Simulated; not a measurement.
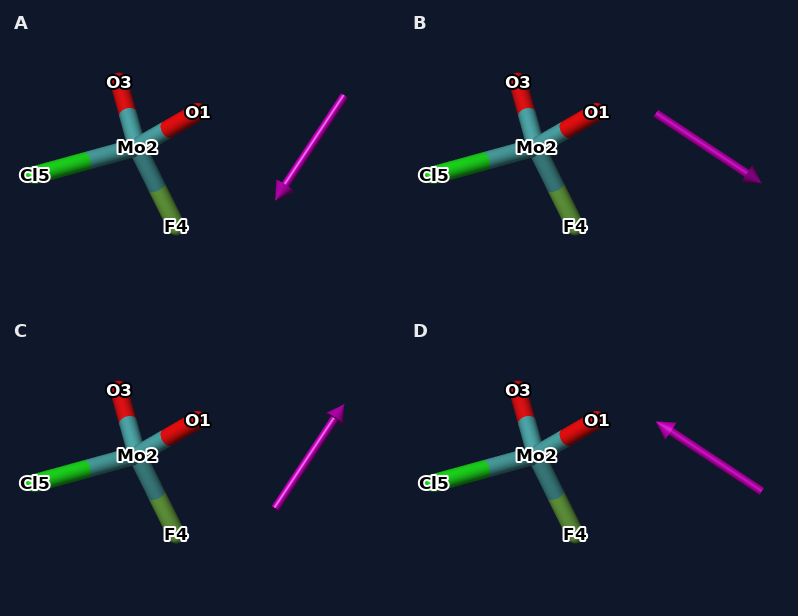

The same molecule four times, each with an arrow. Charge 0, singlet. The geometry was computed by an optimisation with PBE-D4/def2-SVP. No frequency run is at hand to confirm it as a minimum. Method: RKS PBE-D4/def2-SVP, core potentials on Mo.

Which arrow points along the dipole moment, from the negative to the positive end?

Answer. A. The dipole moment is 1.16 D; it points from the side of O1, O3 to the side of Cl5 (the outermost atoms at the two ends).

A run of the calculation behind this (5 atoms in its input) took 5.5 s of wall time on 4 threads of Arm Neoverse V1. The host was shared, and the program was a development build.
